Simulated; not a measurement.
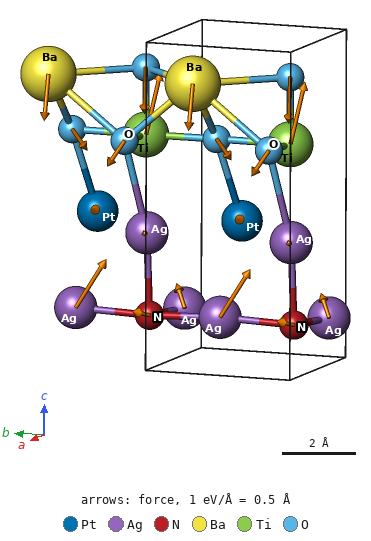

Starting geometry of an interface cell of composition BaTiAg$_{3}$PtNO$_{3}$ with the computed forces as orange arrows. A ball-and-stick model of the cell of the calculation, repeated 1 × 2 × 1 with one cell outlined, seen slightly off an axis.

The start is a stack structure.

These are results of DFT, PAW plane waves, r2SCAN, not measurements. (plane-wave cutoff 500 eV; k-point mesh 4 × 4 × 2; occupations gaussian; smearing width 0.0168 eV; mesh shifted by (0, 0.5, 0); collinear spin; atoms relaxed in a fixed cell; force threshold 0.03 eV/Å; at most 40 steps)

What follows when this structure is relaxed?

It isn't relaxed: the largest force vector, on the Ti atom, is 3.59 eV/Å. The final displacements follow the starting forces only in part (cosine between the two patterns 0.48). The atom that moves furthest is an Ag atom (0.81 Å roughly along [1 2 1]). Largest moves by element: Ag 0.81 Å, Ti 0.64 Å, O 0.60 Å, Pt 0.54 Å, N 0.51 Å, Ba 0.50 Å. The cell stays as it was. Near-neighbour distances that change, for instance: Ag–Ba 3.128 → 4.419 Å, Ag–Ti 3.800 → 2.977 Å, Ag–Ba 2.727 → 3.410 Å, Ag–O 2.666 → 3.301 Å. Among the angles between lasting bonds that change: N–Ag–N 175.8° → 162.1°, Ag–N–Ag 175.8° → 162.1°, Ag–N–Ag 97.2° → 83.7°. After 8 geometry steps the energy has fallen by 3.519 eV per cell of the calculation. The largest force component goes from 3.5 to 0.028 eV/Å.

Cost: the run behind this (10 atoms in its input) took 14 min on 2 threads of Arm Neoverse V1, with a peak memory of 1.2 GiB. Command: `dft run input.yaml --threads 2 --pin off --max-ram 4096MiB --backend cpu --events-out ev --progress --plain --runs-dir out`. The host was shared with other jobs. The program was a development build.
